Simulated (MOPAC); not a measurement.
# A workflow on C2HBBr (SMILES C#C[B]Br)

We compute a geometry optimisation (doublet C2HBBr, PM6), then the harmonic vibrations (doublet C2HBBr, PM6), then energy and one-electron properties (doublet C2HBBr, PM6), then a single-point energy (triplet C2HBBr−, PM6), then a structure relaxation (triplet C2HBBr−, PM6) of C2HBBr. 

Program for the calculation: MOPAC 23.2.5.

6 further runs of the same task are left out: 3 that didn't finish, 3 set aside as unsound or not needed.

## 1. The structure to begin with

The species is C2HBBr (5 atoms), meant as a doublet with charge 0. SMILES: `C#C[B]Br`. All atoms were displaced at random from a relaxed shape. The run starts from this shape.

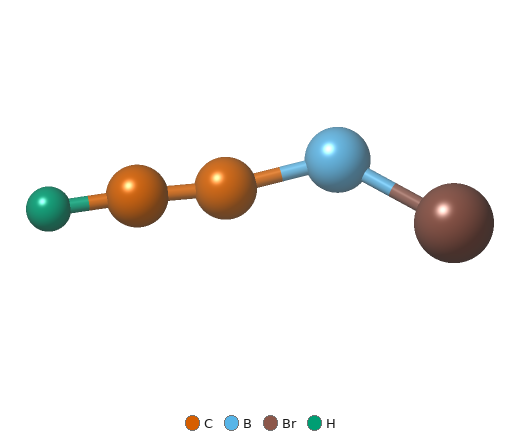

Viewed from a chosen angle; carbon orange, boron blue, bromine brown, hydrogen teal.

## 2. A geometry optimisation at PM6 (run 1)

File mol.mop:

```
doublet open(1,1) gnorm=0.05 gradients cycles=300 bfgs rhf pm6 aux(precision=9) threads=1
C2HBBr optimise
C#C[B]Br
C      0.623275 1     1.212171 1     0.002417 1
C      0.154825 1     0.125646 1     0.028937 1
B     -0.398189 1    -1.284051 1     0.304351 1
Br    -1.550024 1    -2.375507 1    -0.537778 1
H      1.097918 1     2.301201 1    -0.094954 1
```

The run is started by

```console
$ mopac mol.mop
```

mol.out:

```text
MOPAC v23.2.5
PM6 CALCULATION RESULTS
[...]
 *  GNORM      - EXIT WHEN GRADIENT NORM DROPS BELOW 0.050
[...]
           Empirical Formula: C2 H B Br  =     5 atoms
      MOLECULAR POINT GROUP   :   Cs
[...]
 CYCLE:     1 TIME:   0.023 TIME LEFT:  2.00D  GRAD.:    28.781 HEAT:  80.21144
[...]
 CYCLE:    20 TIME:   0.016 TIME LEFT:  2.00D  GRAD.:     0.097 HEAT:  79.46603
[...]
     SCF FIELD WAS ACHIEVED
[...]
          FINAL HEAT OF FORMATION =         79.46594 KCAL/MOL =     332.48551 KJ/MOL
          COSMO AREA              =        112.73 SQUARE ANGSTROMS
          COSMO VOLUME            =         96.37 CUBIC ANGSTROMS
          GRADIENT NORM           =          0.04530          =       0.02026 PER ATOM
          IONIZATION POTENTIAL    =          8.086623 EV          STATE:   1 DOUBLET A'
          HOMO (SOMO) LUMO (EV)   =      -11.018 ( -4.513) -0.744
          NO. OF FILLED LEVELS    =          9
          AND NO. OF OPEN LEVELS  =          1
          MOLECULAR WEIGHT        =        115.7439         POINT GROUP:  Cs
[...]
              NET ATOMIC CHARGES AND DIPOLE CONTRIBUTIONS
  ATOM NO.   TYPE          CHARGE      No. of ELECS.   s-Pop       p-Pop       d-Pop
    1          C          -0.115922        4.1159     1.16633     2.94960
    2          C          -0.245675        4.2457     1.19133     3.05435
    3          B           0.310725        2.6893     1.35441     1.33487
    4         Br          -0.136828        7.1368     1.97259     5.16107     0.00317
    5          H           0.187700        0.8123     0.81230
 DIPOLE           X         Y         Z       TOTAL
 POINT-CHG.     0.854     0.817     0.608     1.329
 HYBRID        -0.052     0.756    -0.579     0.953
 SUM            0.802     1.573     0.030     1.766
[...]
 * JOB ENDED NORMALLY *
[...]
```

It took 0.3 s on 1 thread of Arm Neoverse N1, shared host.

Step by step:

```csv
step,energy from the first frame kept (eV),largest force (eV/Å)
0,0.0000,1.0091
1,-0.0227,0.8004
2,-0.0295,0.1658
3,-0.0302,0.1776
4,-0.0308,0.0878
5,-0.0312,0.0991
6,-0.0315,0.0395
7,-0.0317,0.0598
8,-0.0318,0.0426
9,-0.0322,0.0480
10,-0.0322,0.0233
11,-0.0322,0.0204
12,-0.0322,0.0281
13,-0.0323,0.0333
14,-0.0323,0.0280
15,-0.0323,0.0167
16,-0.0323,0.0131
17,-0.0323,0.0219
18,-0.0323,0.0093
19,-0.0323,0.0028
```

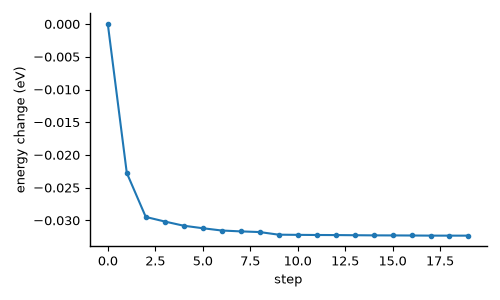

Energy along the run.

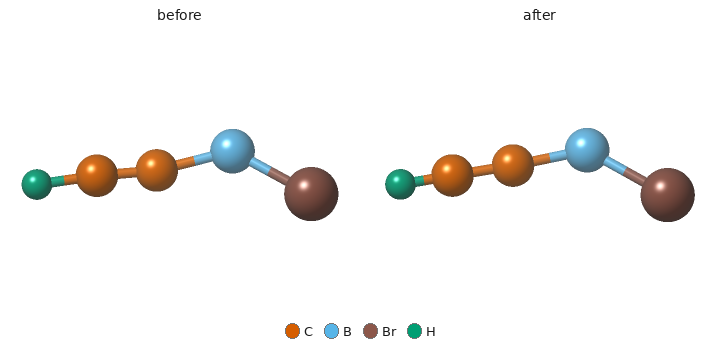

Before and after, at one scale.

After the run. Bond lengths: C1–C2 1.207 Å, C2–B3 1.493 Å, B3–Br4 1.850 Å, C1–H5 1.037 Å. Angles: C1–C2–B3 177.4°, C2–B3–Br4 136.1°, C2–C1–H5 179.7°.

## 3. Vibrational wavenumbers at PM6 (run 2)

File input.mop:

```
DOUBLET FORCE THERMO(300,900,200) LET RHF PM6 THREADS=1 AUX(PRECISION=6)
C2HBBr

C 0.624425 1 1.226579 1 -0.024290 1
C 0.160848 1 0.118488 1 0.092496 1
B -0.375167 1 -1.260289 1 0.292175 1
Br -1.570128 1 -2.366450 1 -0.585638 1
H 1.019640 1 2.179848 1 -0.129706 1
```

The run is started by

```console
$ mopac input.mop
```

input.out:

```text
MOPAC v23.2.5
PM6 CALCULATION RESULTS
[...]
           Empirical Formula: C2 H B Br  =     5 atoms
      MOLECULAR POINT GROUP   :   Cs
[...]
 DIPOLE           X         Y         Z       TOTAL
 POINT-CHG.    -1.019     0.853     0.007     1.329
 HYBRID        -0.730    -0.613    -0.005     0.954
 SUM           -1.750     0.240     0.002     1.766
          GRADIENT NORM =   0.04349
[...]
          ZERO POINT ENERGY      13.594 KCAL/MOL
[...]
 FREQUENCY           135.65         C 2 -- B 3         +31.8% (381.3%)      0.7%
[...]
 FREQUENCY           325.21         C 1 -- C 2         +55.5% (107.1%)      0.0%
[...]
 FREQUENCY           877.65         C 1 -- H 5         +93.6% ( 97.3%)      0.0%
[...]
 FREQUENCY          1185.56         C 2 -- B 3         +45.7% ( 97.4%)     99.2%
[...]
 FREQUENCY          2324.46         C 1 -- C 2         +58.5% ( 93.1%)    100.0%
[...]
 FREQUENCY          2869.16         C 1 -- H 5         +85.9% ( 97.0%)    100.0%
[...]
           FORCE CONSTANT IN CARTESIAN COORDINATES (Millidynes/A)
    ATOM   CHEMICAL       X               Y               Z
   NUMBER   SYMBOL  FORCE CONSTANT  FORCE CONSTANT  FORCE CONSTANT
      1       C       22.761280        1.098258        1.161062
      2       C       23.849627        0.882696        0.628921
      3       B        7.273299        1.475234        0.108080
      4      Br        1.734710        1.133782        0.006359
      5       H        4.372054        0.349525        0.360140
[...]
 * JOB ENDED NORMALLY *
[...]
```

Wall time 0.4 s (1 thread of Arm Neoverse N1, shared host).

## 4. The charge distribution at PM6 (run 3)

File c2hbbr.mop:

```
PM6 1SCF DOUBLET MULLIK RHF OPEN(1,1) DISP PL AUX(PRECISION=9) THREADS=1
C2HBBr

C      0.624425 +1     1.226579 +1    -0.024290 +1
C      0.160848 +1     0.118488 +1     0.092496 +1
B     -0.375167 +1    -1.260289 +1     0.292175 +1
Br    -1.570128 +1    -2.366450 +1    -0.585638 +1
H      1.019640 +1     2.179848 +1    -0.129706 +1
```

The run is started by

```console
$ mopac c2hbbr.mop
```

c2hbbr.out:

```text
MOPAC v23.2.5
PM6 CALCULATION RESULTS
[...]
           Empirical Formula: C2 H B Br  =     5 atoms
      MOLECULAR POINT GROUP   :   Cs
[...]
     SCF FIELD WAS ACHIEVED
[...]
     *    WARNING - An energy term is incorrect or missing!
     *    FINAL HEAT OF FORMATION     =     79.46558 KCAL/MOL
     *    SUM OF CONTRIBUTIONS TO HoF =     67.46558 KCAL/MOL
     *                     DIFFERENCE =     12.00000 KCAL/MOL
          TOTAL ENERGY            =       -539.34653 EV
          ELECTRONIC ENERGY       =      -1263.49186 EV
          CORE-CORE REPULSION     =        724.14533 EV
          COSMO AREA              =        112.73 SQUARE ANGSTROMS
          COSMO VOLUME            =         96.37 CUBIC ANGSTROMS
          IONIZATION POTENTIAL    =          8.086653 EV          STATE:   1 DOUBLET A'
          HOMO (SOMO) LUMO (EV)   =      -11.018 ( -4.513) -0.744
          NO. OF FILLED LEVELS    =          9
          AND NO. OF OPEN LEVELS  =          1
          MOLECULAR WEIGHT        =        115.7439         POINT GROUP:  Cs
[...]
              NET ATOMIC CHARGES AND DIPOLE CONTRIBUTIONS
  ATOM NO.   TYPE          CHARGE      No. of ELECS.   s-Pop       p-Pop       d-Pop
    1          C          -0.115913        4.1159     1.16632     2.94959
    2          C          -0.245703        4.2457     1.19134     3.05436
    3          B           0.310775        2.6892     1.35447     1.33476
    4         Br          -0.136858        7.1369     1.97259     5.16110     0.00317
    5          H           0.187698        0.8123     0.81230
 DIPOLE           X         Y         Z       TOTAL
 POINT-CHG.     0.854     0.817     0.609     1.329
 HYBRID        -0.052     0.756    -0.579     0.954
 SUM            0.802     1.573     0.030     1.766
[...]
 * JOB ENDED NORMALLY *
[...]
```

Run time: 0.04 s. Hardware: 1 thread of Arm Neoverse N1, shared host.

Atomic charges (e):

```csv
atom,program's own,Mulliken
C1,-0.116,-0.175
C2,-0.246,-0.314
B3,+0.311,+0.315
Br4,-0.137,-0.067
H5,+0.188,+0.242
```

## 5. The triplet anion: a single-point energy at PM6 (run 4)

File calc.mop:

```
PM6 OPEN(2,2) DISP CHARGE=-1 1SCF TRIPLET THREADS=1 AUX(PRECISION=6)
energy of C2HBBr

C      0.624425 1     1.226579 1    -0.024290 1
C      0.160848 1     0.118488 1     0.092496 1
B     -0.375167 1    -1.260289 1     0.292175 1
Br    -1.570128 1    -2.366450 1    -0.585638 1
H      1.019640 1     2.179848 1    -0.129706 1
```

The run is started by

```console
$ mopac calc.mop
```

calc.out:

```text
MOPAC v23.2.5
PM6 CALCULATION RESULTS
[...]
           Empirical Formula: C2 H B Br  =     5 atoms
      MOLECULAR POINT GROUP   :   Cs
[...]
     SCF FIELD WAS ACHIEVED
[...]
     *    WARNING - An energy term is incorrect or missing!
     *    FINAL HEAT OF FORMATION     =     48.94108 KCAL/MOL
     *    SUM OF CONTRIBUTIONS TO HoF =     36.94108 KCAL/MOL
     *                     DIFFERENCE =     12.00000 KCAL/MOL
          TOTAL ENERGY            =       -540.67020 EV
          ELECTRONIC ENERGY       =      -1264.81553 EV
          CORE-CORE REPULSION     =        724.14533 EV
          COSMO AREA              =        112.73 SQUARE ANGSTROMS
          COSMO VOLUME            =         96.37 CUBIC ANGSTROMS
          NO. OF FILLED LEVELS    =          9
[...]
              NET ATOMIC CHARGES AND DIPOLE CONTRIBUTIONS
  ATOM NO.   TYPE          CHARGE      No. of ELECS.   s-Pop       p-Pop       d-Pop
    1          C          -0.536624        4.5366     1.14235     3.39427
    2          C           0.075624        3.9244     1.15266     2.77171
    3          B          -0.465443        3.4654     1.33128     2.13416
    4         Br          -0.238820        7.2388     1.97226     5.26334     0.00322
    5          H           0.165263        0.8347     0.83474
 DIPOLE           X         Y         Z       TOTAL
 POINT-CHG.    -3.042    -3.507    -1.770     4.969
 HYBRID        -0.091     0.599    -0.526     0.802
 SUM           -3.134    -2.908    -2.297     4.853
[...]
 * JOB ENDED NORMALLY *
[...]
```

Run time: 0.04 s. Hardware: 1 thread of Arm Neoverse N1, shared host.

## 6. The triplet anion: a geometry optimisation at PM6 (run 5)

c2hbbr.mop, as its differences from that of step 4:

```diff
@@ -1,3 +1,3 @@
-PM6 1SCF DOUBLET MULLIK RHF OPEN(1,1) DISP PL AUX(PRECISION=9) THREADS=1
-C2HBBr
+gnorm=0.05 charge=-1 triplet open(2,2) cycles=200 pm6 aux(precision=6) threads=1
+optimise of C2HBBr
```

The run is started by

```console
$ mopac c2hbbr.mop
```

c2hbbr.out:

```text
MOPAC v23.2.5
PM6 CALCULATION RESULTS
[...]
 *  GNORM      - EXIT WHEN GRADIENT NORM DROPS BELOW 0.050
[...]
           Empirical Formula: C2 H B Br  =     5 atoms
      MOLECULAR POINT GROUP   :   Cs
[...]
 CYCLE:     1 TIME:   0.016 TIME LEFT:  2.00D  GRAD.:    69.030 HEAT:  48.94108
[...]
 CYCLE:    23 TIME:   0.008 TIME LEFT:  2.00D  GRAD.:     0.050 HEAT:  45.91030
[...]
     SCF FIELD WAS ACHIEVED
[...]
          FINAL HEAT OF FORMATION =         45.91036 KCAL/MOL =     192.08894 KJ/MOL
          COSMO AREA              =        114.01 SQUARE ANGSTROMS
          COSMO VOLUME            =         97.62 CUBIC ANGSTROMS
          GRADIENT NORM           =          0.04967          =       0.02221 PER ATOM
          NO. OF FILLED LEVELS    =          9
          AND NO. OF OPEN LEVELS  =          2
          MOLECULAR WEIGHT        =        115.7439         POINT GROUP:  Cs
[...]
              NET ATOMIC CHARGES AND DIPOLE CONTRIBUTIONS
  ATOM NO.   TYPE          CHARGE      No. of ELECS.   s-Pop       p-Pop       d-Pop
    1          C          -0.517269        4.5173     1.15641     3.36086
    2          C           0.033023        3.9670     1.16184     2.80513
    3          B          -0.403736        3.4037     1.31679     2.08695
    4         Br          -0.269926        7.2699     1.97715     5.28972     0.00306
    5          H           0.157908        0.8421     0.84209
 DIPOLE           X         Y         Z       TOTAL
 POINT-CHG.    -3.031    -3.668    -1.647     5.035
 HYBRID        -0.105     0.566    -0.524     0.778
 SUM           -3.136    -3.102    -2.171     4.916
[...]
 * JOB ENDED NORMALLY *
[...]
```

It took 0.36 s on 1 thread of Arm Neoverse N1, shared host.

Step by step:

```csv
step,energy from the first frame kept (eV),largest force (eV/Å)
0,0.0000,1.9239
1,-0.0883,1.2866
2,-0.1100,1.5047
3,-0.1221,1.2997
4,-0.1283,0.3501
5,-0.1310,0.2530
6,-0.1312,0.1432
7,-0.1313,0.0376
8,-0.1314,0.0128
9,-0.1314,0.0069
10,-0.1314,0.0043
11,-0.1314,0.0106
12,-0.1314,0.0117
13,-0.1314,0.0066
14,-0.1314,0.0044
15,-0.1314,0.0035
16,-0.1314,0.0124
17,-0.1314,0.0092
18,-0.1314,0.0054
19,-0.1314,0.0024
20,-0.1314,0.0033
21,-0.1314,0.0020
22,-0.1314,0.0015
```

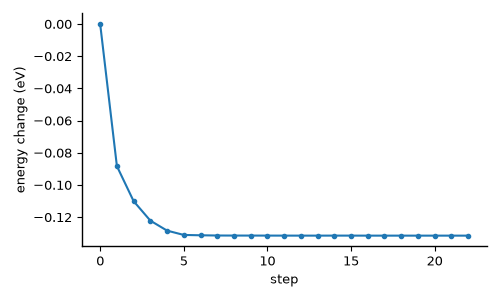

Energy along the run.

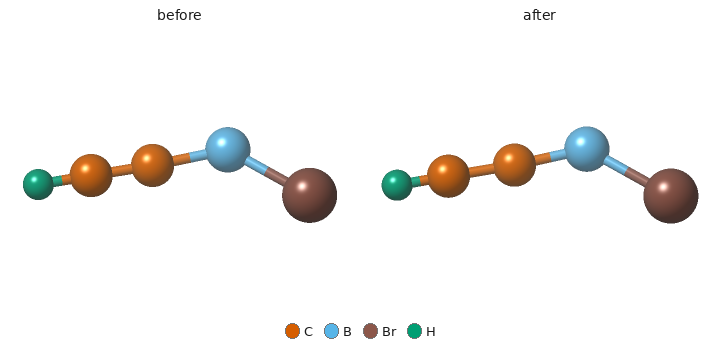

Before and after, at one scale.

After the run. Bond lengths: C1–C2 1.298 Å, C2–B3 1.439 Å, B3–Br4 1.902 Å, C1–H5 1.011 Å. Angles: C1–C2–B3 176.9°, C2–B3–Br4 135.3°, C2–C1–H5 179.6°.

## 7. What came out

```
                                                              quantity          value
                                             run 1, PM6: dipole moment         1.77 D
                                         run 1, PM6: heat of formation  79.5 kcal/mol
                                run 2, PM6: lowest harmonic wavenumber       136 cm⁻¹
                               run 2, PM6: highest harmonic wavenumber      2869 cm⁻¹
                                         run 2, PM6: zero-point energy    56.9 kJ/mol
                                              run 3, PM6: total energy   -19.82062 Eh
                                    triplet anion, run 4: total energy   -19.86926 Eh
                               triplet anion, run 4: heat of formation  48.9 kcal/mol
                               triplet anion, run 5: heat of formation  45.9 kcal/mol
                     vertical electron affinity (to the triplet anion)       1.324 eV
adiabatic electron affinity (to the triplet anion, no zero-point term)       1.455 eV
```

In words: At fixed nuclei the extra electron is bound by 1.32 eV (128 kJ/mol). A minimal valence basis can't be trusted even for the sign of an electron affinity. The adiabatic electron affinity (to the triplet anion, no zero-point term) is 1.46 eV (34 kcal/mol). The optimisation (run 1, PM6) took 19 steps and changed the energy by -0.032 eV. All 9 modes (run 2, PM6) are real, so the shape is a minimum at this level. Mulliken charges (run 3, PM6) run from -0.31 on C2 to +0.31 on B3.
